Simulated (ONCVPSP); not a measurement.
**Run report: Gd, pseudopotential generation**

Gadolinium (Gd, Z = 64), core [Kr] 4d10 5s2, reference valence 4f7 5p6 5d1 (an ion of charge +2), valence charge 16. Level asked for: ONCV potential, PBEsol, scalar-relativistic, made with ONCVPSP 4.0.1.

## Outcome

| quantity | value |
| --- | --- |
| outcome | ended with an error |
| hardware | 1 CPU thread, shared host |

## What went wrong

The generator stopped with the message “ERROR pspot: first pseudo wave function has node, program will stop”. In words: the optimised pseudo-wave of the first projector has a node, so the radial equation cannot be inverted for a potential. It was at work on the s channel when it stopped.

## The input
```
# ATOM AND REFERENCE CONFIGURATION
# atsym  z   nc   nv     iexc    psfile
  Gd 64.00   10    3  -116133      upf
#
#   n    l    f
    1    0    2.00
    2    0    2.00
    2    1    6.00
    3    0    2.00
    3    1    6.00
    3    2   10.00
    4    0    2.00
    4    1    6.00
    4    2   10.00
    5    0    2.00
    4    3    7.00
    5    1    6.00
    5    2    1.00
#
# PSEUDOPOTENTIAL AND OPTIMIZATION
# lmax
    3
#
#   l,   rc,      ep,       ncon, nbas, qcut
    0    2.75    0.37    4    8    2.60
    1    2.55    0.00    5   10    5.60
    2    2.15    0.00    4    7    6.30
    3    1.20    0.00    3    8   16.50
#
# LOCAL POTENTIAL
# lloc, lpopt,  rc(5),   dvloc0
    4    5    0.95    0.00
#
# VANDERBILT-KLEINMAN-BYLANDER PROJECTORs
# l, nproj, debl
    0    1    3.90
    1    1    2.00
    2    2    2.10
    3    1    3.40
#
# MODEL CORE CHARGE
# icmod, fcfact, rcfact
    3    6.00    1.55
#
# LOG DERIVATIVE ANALYSIS
# epsh1, epsh2, depsh
   -3.00    5.00    0.02
#
# OUTPUT GRID
# rlmax, drl
    6.00    0.01
#
# TEST CONFIGURATIONS
# ncnf
    4
# nvcnf
#   n    l    f
    4
    4    3    7.00
    5    1    6.00
    5    2    1.00
    6    0    2.00
#
    4
    4    3    7.00
    5    1    6.00
    5    2    1.00
    6    0    1.00
#
    3
    4    3    7.00
    5    1    6.00
    5    2    0.00
#
    4
    4    3    7.00
    5    1    6.00
    5    2    2.00
    6    0    1.00
#
```

Command:
```bash
oncvpsp.x < Gd.dat > Gd.out
```

## The program's output (extracts)
```
ONCVPSP  (Optimized Norm-Conservinng Vanderbilt PSeudopotential)
scalar-relativistic version 4.0.1

#   n    l    f        energy (Ha)
    1    0    2.00    -1.8410643E+03
    2    0    2.00    -3.0441909E+02
    2    1    6.00    -2.7097975E+02
    3    0    2.00    -6.7872875E+01
    3    1    6.00    -5.7515565E+01
    3    2   10.00    -4.3839592E+01
    4    0    2.00    -1.4066570E+01
    4    1    6.00    -1.0652179E+01
    4    2   10.00    -5.9303726E+00
    5    0    2.00    -2.3352518E+00
    4    3    7.00    -8.2668839E-01
    5    1    6.00    -1.5066404E+00
    5    2    1.00    -5.5634277E-01

Reference configufation results
  iterations    29
  all-electron total energy (Ha)   -1.12665878D+04

Begin loop to  construct optimized pseudo wave functions
and semi-local pseudopoentials for all angular momenta

WARNING wellstate: moderately localized bound state found for n= 6 l=  0
WARNING scattering state with energy  0.05000000
WARNING will be used for the first projector

   Wellstate for l =  0  n =  7
     eigenvalue =   0.0500
     asymptotic potential =   0.5500
     half-point radius =  5.4288

Calculating optimized projector #   1

 for l=   0

    Fraction of norm inside rc  0.184983
    Optimizing pswf for qcut=   2.60 a_B^-1,  ecut=   3.39 Ha
    Residual kinetic energy error=  1.52D-04 Ha
 ERROR pspot:  first pseudo wave function has node,          program will stop
 ERROR pspot: try changing psp parameters for this l
```

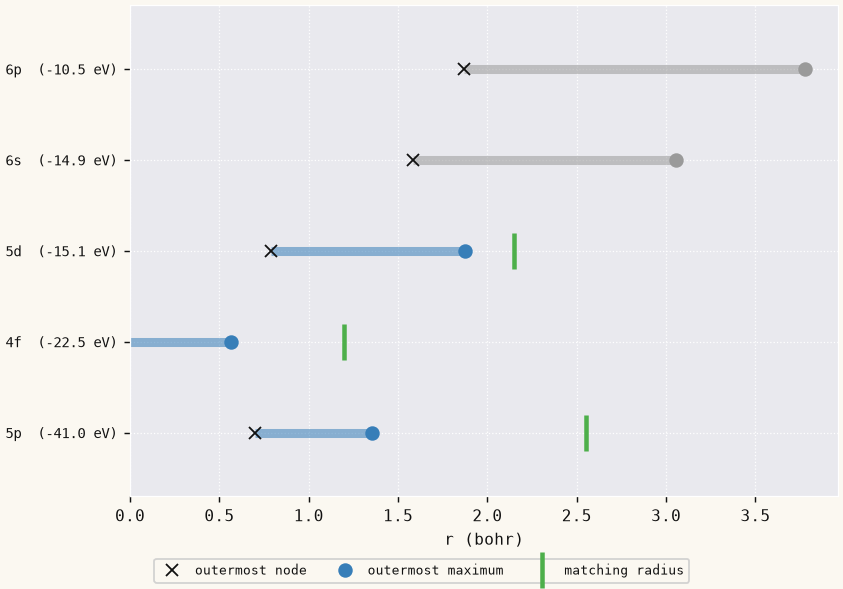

*Outer shells of the all-electron reference atom: each bar runs from the outermost node (or the nucleus) to the outermost maximum of u(r); the tick is the radius chosen for the pseudo-wave. Shells without a tick have no pseudo-wave of their own. Levels, nodes and maxima are from ld1.x, scalar-relativistic.*

- Radii against the shells: 5p: 2.55 bohr, outside the maximum; 4f: 1.20 bohr, outside the maximum; 5d: 2.15 bohr, outside the maximum.

Run time: the ONCVPSP run behind this lasted 0.38 s of wall time on one thread (processor not recorded).
